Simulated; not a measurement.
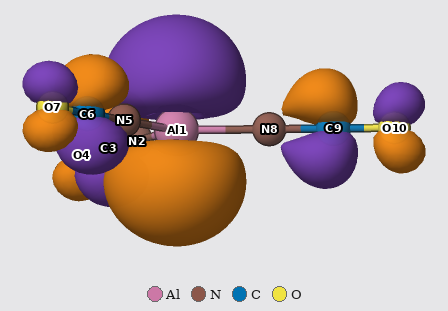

Figure. C₃AlN₃O₃ (charge +1, doublet). The LUMO (α) at ±0.1 Å⁻³ᐟ² (orange and purple are the two phases), seen from one side.

Geometry: PBE0-D4/def2-SVP.

These are results of UKS PBE0-D4/def2-TZVP, not measurements.

| atom | x (Å) | y (Å) | z (Å) |
| --- | --- | --- | --- |
| Al | -0.0011 | -0.0013 | -0.0032 |
| N | 1.7548 | -0.0040 | -0.0082 |
| C | 2.9701 | -0.0060 | -0.0105 |
| O | 4.1237 | -0.0080 | -0.0127 |
| N | -0.8761 | 1.5210 | 0.0029 |
| C | -1.4769 | 2.5775 | 0.0079 |
| O | -2.0473 | 3.5801 | 0.0126 |
| N | -0.8815 | -1.5205 | 0.0000 |
| C | -1.4928 | -2.5708 | 0.0038 |
| O | -2.0729 | -3.5679 | 0.0075 |

Describe this orbital and give its energy.

It lies mainly on Al1 (about 45 %), C3 (about 5 %), C6 (about 5 %) and C9 (about 5 %); it changes sign across the molecular plane (π type). Its energy is −6.13 eV.

Run time: the PBE0-D4/def2-TZVP single point behind this (10 atoms in its input) needed 17 s of wall time on 4 threads of AMD EPYC 7R43. The host was shared with other jobs. The program was a development build.
